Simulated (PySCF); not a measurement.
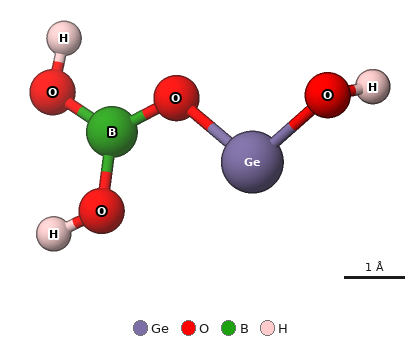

**Figure 1.** The starting structure (ball-and-stick view, seen at a tilt). Sticks mark near contacts.

# GeBH3O4: geometry relaxation

- system: GeBH3O4, multiplicity 3
- method: PBE0-D3(BJ)/def2-SVP geometry optimisation, gas phase (PySCF 2.14.0)

## Input
```
{"job": {"xc": "PBE0", "basis": "def2-SVP", "d3": "d3bj", "grid": 2, "kind": "geom", "shake": 0.01}, "charge": 0, "multiplicity": 3}
Ge     1.426121    -0.459330     0.970091
O      3.099955     0.112837     0.561687
O      0.258019     0.241758    -0.384877
B     -1.010980     0.109308    -0.199967
O     -1.450937    -0.533663     0.928442
O     -1.955347     0.574002    -1.100197
H      3.627355    -0.477109     0.009184
H     -2.380397    -0.604318     1.043751
H     -1.569541     1.013368    -1.836661
```

The first line tells a small driver script what to run in PySCF; the rest is the geometry in Å.

Launched with:
```bash
OMP_NUM_THREADS=1 python <driver script> task.json out
```

## Log
```
step   0  E = -2403.53412588  max force = 0.080128
step   1  E = -2403.54298536  max force = 0.018085
step   2  E = -2403.54434155  max force = 0.006081
step   3  E = -2403.54453532  max force = 0.001387
step   4  E = -2403.54454592  max force = 0.002196
step   5  E = -2403.54457011  max force = 0.000642
step   6  E = -2403.54457589  max force = 0.000234
optimisation converged
```

## Trajectory as extended XYZ (Å, eV, eV/Å), 7 frames, from step=0 to step=6
```
9
Properties=species:S:1:pos:R:3:forces:R:3 step=0 energy=-65403.49491
Ge    1.4261   -0.4593    0.9701   -0.3057   0.6436  -1.3291
O     3.1000    0.1128    0.5617   -0.2519   0.1637   0.3160
O     0.2580    0.2418   -0.3849    4.1204  -0.0512   0.3463
B    -1.0110    0.1093   -0.2000   -3.7210  -0.2397   0.1366
O    -1.4509   -0.5337    0.9284    1.2182  -0.1060   0.2163
O    -1.9553    0.5740   -1.1002   -0.1838  -0.6906   1.2720
H     3.6274   -0.4771    0.0092   -0.2093  -0.2655  -0.0034
H    -2.3804   -0.6043    1.0437   -1.2283  -0.0088  -0.0171
H    -1.5695    1.0134   -1.8367    0.5614   0.5545  -0.9376
9
Properties=species:S:1:pos:R:3:forces:R:3 step=1 energy=-65403.73599
Ge    1.4685   -0.3279    0.8776    0.6576  -0.5240   0.9300
O     3.1273    0.1774    0.4565    0.3671   0.0892  -0.1195
O     0.2928    0.2217   -0.3056   -0.7586   0.4330  -0.8448
B    -1.0525    0.0720   -0.1352    0.0397  -0.0833   0.0809
O    -1.5054   -0.5736    0.9770    0.0228  -0.0309   0.0695
O    -1.9204    0.5490   -1.0616   -0.2512   0.1164  -0.1834
H     3.5739   -0.5113   -0.0556   -0.0712   0.0154   0.0639
H    -2.4637   -0.6276    1.0270   -0.0321   0.0227  -0.0515
H    -1.4763    0.9971   -1.7886    0.0259  -0.0385   0.0549
9
Properties=species:S:1:pos:R:3:forces:R:3 step=2 energy=-65403.77289
Ge    1.5210   -0.3213    0.9039   -0.3127   0.0801  -0.2352
O     3.1861    0.1770    0.4452    0.0137   0.0578   0.0108
O     0.2705    0.2370   -0.3127    0.2213  -0.0524   0.1433
B    -1.0755    0.0740   -0.1378    0.1625  -0.0589   0.1243
O    -1.5309   -0.5759    0.9715    0.0069  -0.0342   0.0610
O    -1.9540    0.5523   -1.0616   -0.0811   0.0336  -0.0592
H     3.6230   -0.5368   -0.0371   -0.0210  -0.0415  -0.0083
H    -2.4904   -0.6288    1.0058   -0.0156   0.0142  -0.0330
H    -1.5058    0.9994   -1.7857    0.0262   0.0013  -0.0038
9
Properties=species:S:1:pos:R:3:forces:R:3 step=3 energy=-65403.77817
Ge    1.5093   -0.3113    0.8979   -0.0713  -0.0034  -0.0298
O     3.1777    0.1777    0.4400    0.0206   0.0277  -0.0002
O     0.2758    0.2441   -0.3134    0.0354  -0.0095   0.0430
B    -1.0675    0.0735   -0.1319    0.0098  -0.0134   0.0090
O    -1.5270   -0.5787    0.9749    0.0639  -0.0063   0.0219
O    -1.9476    0.5504   -1.0575   -0.0514   0.0147  -0.0219
H     3.6070   -0.5447   -0.0370   -0.0121  -0.0191  -0.0008
H    -2.4870   -0.6310    0.9989   -0.0100   0.0080  -0.0191
H    -1.4965    0.9969   -1.7804    0.0152   0.0013  -0.0020
9
Properties=species:S:1:pos:R:3:forces:R:3 step=4 energy=-65403.77845
Ge    1.4953   -0.3027    0.8966    0.0237  -0.0334   0.0592
O     3.1705    0.1706    0.4447    0.0180   0.0017  -0.0064
O     0.2773    0.2570   -0.3189   -0.0328   0.0707  -0.1129
B    -1.0648    0.0804   -0.1392    0.0589  -0.0020  -0.0049
O    -1.5013   -0.5782    0.9728   -0.0751  -0.0024  -0.0021
O    -1.9554    0.5519   -1.0595    0.0225  -0.0239   0.0488
H     3.5921   -0.5621   -0.0239   -0.0037  -0.0010   0.0019
H    -2.4607   -0.6407    1.0031   -0.0166  -0.0118   0.0174
H    -1.5089    1.0006   -1.7842    0.0052   0.0020  -0.0010
9
Properties=species:S:1:pos:R:3:forces:R:3 step=5 energy=-65403.77911
Ge    1.4979   -0.2987    0.8978    0.0116  -0.0159   0.0284
O     3.1741    0.1693    0.4416    0.0035  -0.0028  -0.0011
O     0.2777    0.2619   -0.3186   -0.0157   0.0254  -0.0330
B    -1.0635    0.0803   -0.1365    0.0032  -0.0013  -0.0055
O    -1.5079   -0.5788    0.9726   -0.0084  -0.0009   0.0015
O    -1.9532    0.5508   -1.0575    0.0051  -0.0037   0.0085
H     3.5922   -0.5667   -0.0248   -0.0006  -0.0008   0.0001
H    -2.4677   -0.6412    0.9982    0.0016  -0.0028   0.0031
H    -1.5054    0.9999   -1.7812   -0.0003   0.0027  -0.0019
9
Properties=species:S:1:pos:R:3:forces:R:3 step=6 energy=-65403.77927
Ge    1.4958   -0.2944    0.8998    0.0026  -0.0056   0.0104
O     3.1749    0.1636    0.4432   -0.0033  -0.0059   0.0009
O     0.2782    0.2707   -0.3196   -0.0026   0.0120  -0.0083
B    -1.0623    0.0836   -0.1377   -0.0049  -0.0044  -0.0030
O    -1.5048   -0.5782    0.9710    0.0008   0.0015  -0.0006
O    -1.9540    0.5510   -1.0581    0.0043   0.0013   0.0002
H     3.5885   -0.5762   -0.0214    0.0013   0.0004  -0.0003
H    -2.4643   -0.6450    0.9966    0.0041  -0.0011   0.0003
H    -1.5080    1.0017   -1.7821   -0.0022   0.0017   0.0005
```

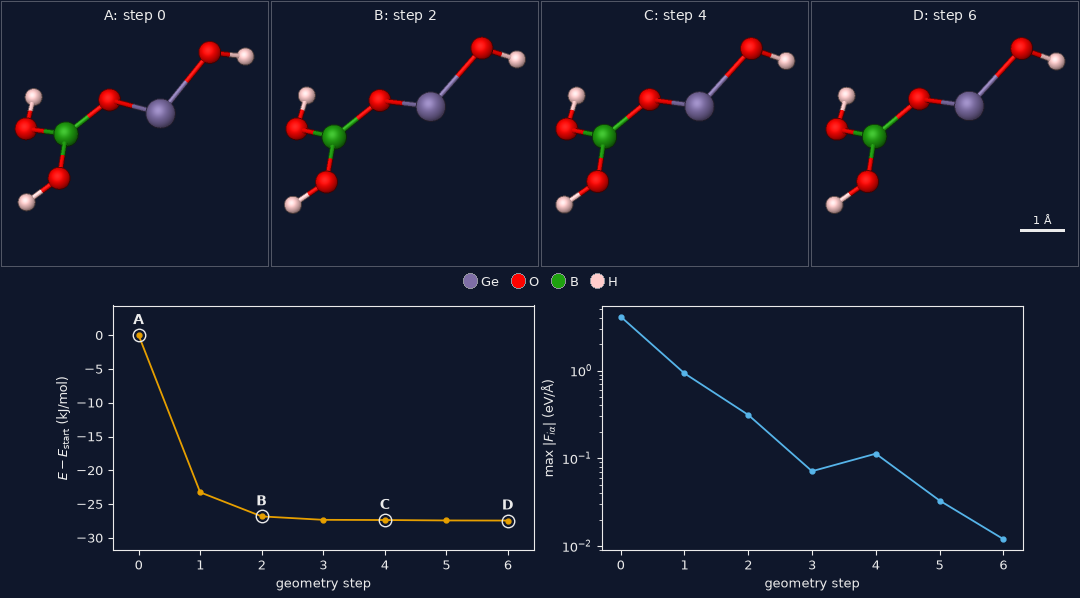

**Figure 2.** Frames of the relaxation (ball-and-stick view, seen at a tilt) above the curves, on which the letters mark them (steps are counted from 0).

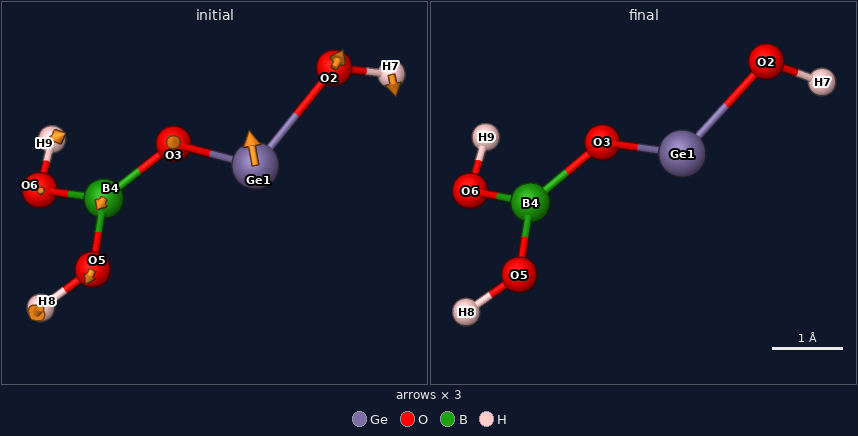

**Figure 3.** Before (left) and after (right) the relaxation, at one scale (ball-and-stick view, seen at a tilt). The orange arrows give the displacements, magnified 3 times. The energy falls by 27.4 kJ/mol in 6 geometry steps. The largest force component goes from 4.1 to 0.012 eV/Å. The atom that moves furthest after the best rigid fit is Ge1 (0.18 Å). By element the largest moves are Ge 0.18 Å, H 0.13 Å, O 0.11 Å, B 0.07 Å. Among the contacts that change: Ge1–O3 1.921 → 1.814 Å, O3–B4 1.289 → 1.366 Å, O5–H8 0.939 → 0.962 Å, B4–O6 1.385 → 1.364 Å. Among the angles that change: Ge1–O2–H7 116.1° → 109.1°, O2–Ge1–O3 106.7° → 112.1°, B4–O5–H8 117.0° → 112.2°. (Atoms are counted from 1 in the order of the input.)

## Summary

| quantity | value |
| --- | --- |
| outcome | converged |
| total energy | −2403.544576 hartree |
| ⟨S²⟩ | 2.004 |
| dipole moment | 1.42 D |
| point group | C1 |
| hardware | 1 CPU thread, shared host |
| wall time | 95 s |
| peak memory | 0.58 GiB |

Hardware used: one thread of Arm Neoverse V1. The machine was shared with other jobs.
